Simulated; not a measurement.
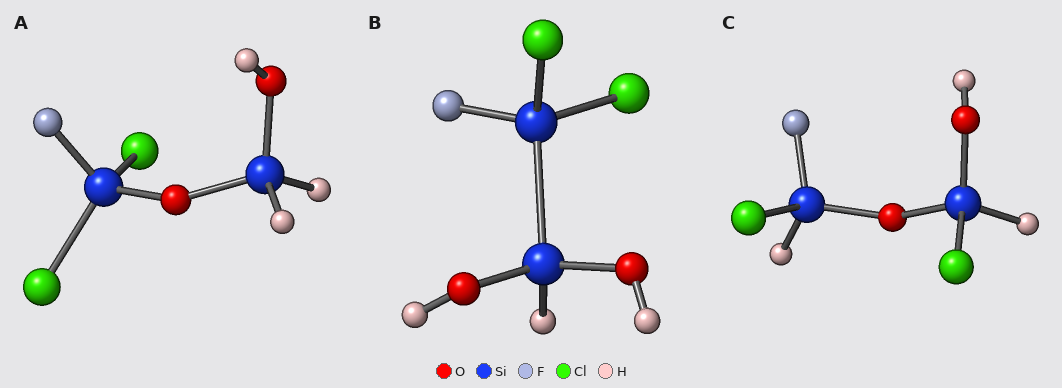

The picture comes from a calculation with the program.

```xyz
10
charge 0, multiplicity 1
O    -1.5478    1.2367   -1.0287
Si   -0.8284   -0.2232   -1.1535
O     0.4960   -0.3283   -0.1802
Si    1.1090   -0.2073    1.2898
F     1.5871    1.2754    1.5401
Cl   -0.2649   -0.6608    2.7022
Cl    2.7168   -1.4131    1.4632
H    -1.1120    2.0046   -1.4009
H    -1.8319   -1.2093   -0.7103
H    -0.3239   -0.4747   -2.5218
```

Question: Which picture belongs to the input above?

Answer: A. The file holds Cl2FH3O2Si2, `O[SiH2]O[Si](F)(Cl)Cl`.

Cost: 3 timed runs behind this (inputs of 10 atoms) needed 6 to 46 s of wall time each, on one NVIDIA H100 GPU, with 2 threads of AMD EPYC 7R13. The hosts and some GPUs were shared, and the program was a development build.
